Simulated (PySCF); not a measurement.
## Electronic structure of C4H11BS (SMILES BSCC(C)C) in real space

Input file:

```
{"job": {"kind": "uv", "xc": "B3LYP", "basis": "def2-SVPD", "nstates": 8, "ntriplets": 3}, "charge": 0, "multiplicity": 1}
B      3.294335     0.559280     0.048841
S      1.881292     0.063606    -0.842672
C      0.490970     0.453931     0.305465
C     -0.851767     0.024116    -0.275776
C     -1.983210     0.569799     0.593985
C     -0.936708    -1.495588    -0.376984
H      4.327609     0.418608    -0.473787
H      3.185584     1.007574     1.122080
H      0.511427     1.530715     0.471251
H      0.687208    -0.061389     1.245258
H     -0.939508     0.448784    -1.281161
H     -2.946272     0.272234     0.187078
H     -1.950597     1.655941     0.637751
H     -1.903746     0.181454     1.607334
H     -0.119667    -1.878465    -0.983016
H     -1.876624    -1.793565    -0.834980
H     -0.877323    -1.945006     0.612540
```

Command:

```sh
OMP_NUM_THREADS=1 python probes_run.py task.json out
```

Geometry: GFN2-xTB.

These are results of B3LYP/def2-SVPD, SCF density, gas phase (PySCF), not measurements.

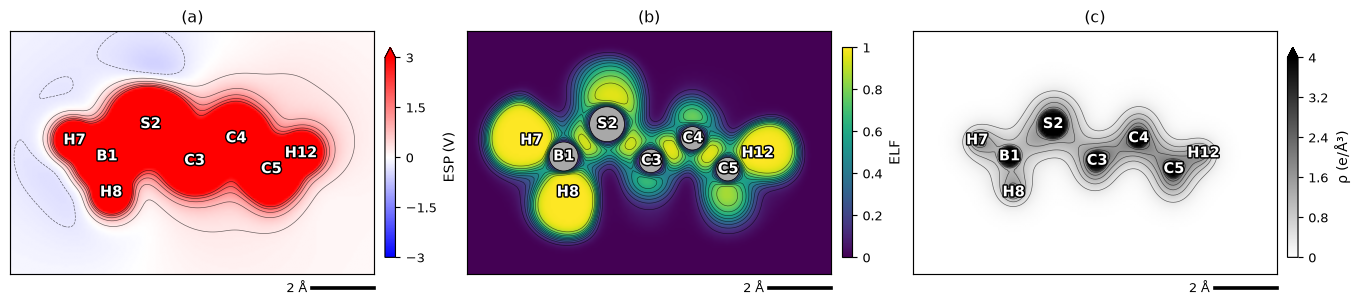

Figure 1. (a) molecular electrostatic potential; (b) ELF; (c) electron density on the plane of atoms B1, S2 and C3. Grey discs cover the atomic cores in the ELF map.

Question: Read the bonding off the picture.

Answer:
- Atoms in the plane: B, S, C and H.
- C–C (1.52 Å): the density is about 1.7 e/Å³ at the midpoint; the ELF peaks at about 0.95 between the atoms: a shared electron pair.
- B–S (1.74 Å): ρ is about 1.4 e/Å³ halfway; the ELF peaks at about 0.95 between the atoms, as expected for localised, covalent bonding.
- C–S (1.84 Å): the density is about 1.2 e/Å³ at the midpoint; the ELF peaks at about 0.95 between the atoms; a covalent bond.
- C–H (1.09 Å): ρ is about 2 e/Å³ halfway; the ELF climbs to about 1 towards the hydrogen, as it does in any bond to H; an ordinary covalent bond to hydrogen.
- B–H (1.17 Å): the density is about 1.3 e/Å³ at the midpoint; the ELF climbs to about 1 towards the hydrogen: an ordinary covalent bond to hydrogen.
- The ELF also peaks beside S2, away from the bonds: lone-pair regions.
- In this plane, outside the dense part of the molecule, the potential is most negative (−0.5 V) near S2.

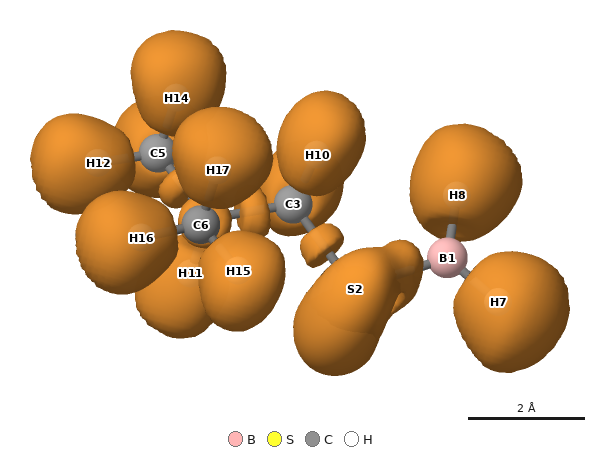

Figure 2. Isosurface of the electron localisation function at 0.8 (orange), seen at an oblique angle. Core shells and regions of very low density are left out.

Question: Describe the localisation domains.

Answer: At this value the surface marks out three regions between bonded C–C atoms (shared pairs), one region between bonded C–S atoms (shared pairs), eleven regions around hydrogen nuclei and one region on S in which the atom's valence shell and bonds are merged.

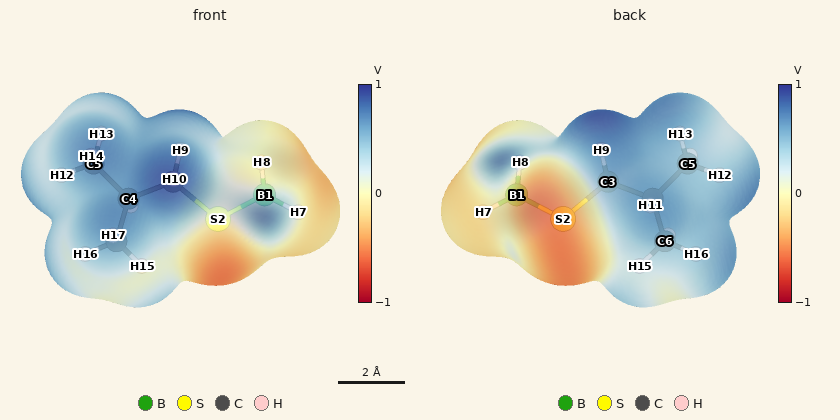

Figure 3. The electrostatic potential painted on the density surface at 0.002 e/bohr³, seen from the front and from behind; the colour scale runs from red (negative) to blue (positive).

Question: Describe the electrostatic potential map.

Answer: The most negative region (about −0.6 V) lies over S2, the most positive (about +0.9 V) over H9 and H10.

The TDDFT B3LYP/def2-SVPD run behind this (17 atoms in its input) took 82 s (wall time) on one thread of AMD EPYC, with a peak memory of 0.87 GiB. The host was shared, so the time is rough.
